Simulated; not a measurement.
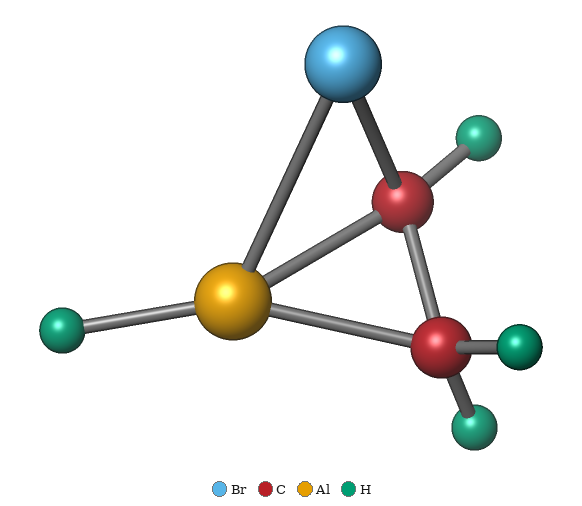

Starting geometry of the run.

Input file:

```yaml
crystal:
  periodic: [false, false, false]
  atoms:
    - {symbol: Br, position_ang: [-2.017785, 0.639409, -0.042113]}
    - {symbol: C, position_ang: [-0.105000, 0.387131, -0.781240]}
    - {symbol: C, position_ang: [0.763255, 0.362884, 0.484964]}
    - {symbol: Al, position_ang: [-0.314005, -1.217645, 0.209421]}
    - {symbol: H, position_ang: [-0.006994, 1.109615, -1.584680]}
    - {symbol: H, position_ang: [0.675327, 1.166099, 1.216115]}
    - {symbol: H, position_ang: [1.805933, 0.229457, 0.175905]}
    - {symbol: H, position_ang: [-0.708532, -2.733951, 0.265728]}
basis:
  gaussian: {orbitals: "6-31G*"}
hamiltonian: {xc: {name: revPBE}, dispersion: d3bj}
md: {timestep: 2 fs, n_steps: 30, ensemble: nvt_langevin, temperature: 700, initial_velocities: maxwell_boltzmann, friction: 0.01, seed: 306}
```

Command:

```sh
dft run in.yaml --threads 2 --pin off --events-out ev --progress --plain --max-ram 4352MiB
```

What the program printed (its end):

```
mean field -78763.65979139 eV, -2894.5111094073 hartree, gradient 3.2e-5 eV, S^2 0.000000; 1 other end points of the search recorded, 0 dependent functions left out
the calculation of the forces begins
reference -78763.65984015 eV, -2894.5111111993 hartree; 32, 32 occupied and 60, 60 virtual orbitals, 1064 factors
md step    30: t =    60.00 fs  T =   601.8 K  F+E_penalty+E_count = -78764.09299627 eV  E_kin = 0.622289 eV  (30 SCF iters, 5 dispersion substeps)
Total energy: -78764.09304503 eV, -2894.5270311852 hartree
Atom 0 at    -2.141671     0.537707     0.023415 Å, force     0.762895    -0.279674    -0.543935 eV/Å
Atom 1 at     0.027146     0.641912    -0.736926 Å, force    -0.852726    -1.455110     1.656070 eV/Å
Atom 2 at     0.713110     0.714370     0.661479 Å, force    -2.506148    -1.123434    -0.326000 eV/Å
Atom 3 at    -0.022397    -1.117885     0.137081 Å, force     0.122666     0.904662     0.253908 eV/Å
Atom 4 at     0.169031     1.405487    -1.472758 Å, force    -0.330330     0.891792    -0.760473 eV/Å
Atom 5 at     0.321741     1.422964     1.412087 Å, force     0.202496    -0.083232    -0.076640 eV/Å
Atom 6 at     1.671791     0.948817     0.330469 Å, force     2.728395     0.497641    -0.094910 eV/Å
Atom 7 at     0.007640    -2.757755     0.160071 Å, force    -0.127248     0.647356    -0.108019 eV/Å
Dipole moment:     0.290377    -0.015161    -0.090563 e Å
```

The calculation finished and met its thresholds.

Run time: the run behind this (8 atoms in its input) took 47 s on 2 threads of Arm Neoverse V2. The host was shared with other jobs. The program was a development build.
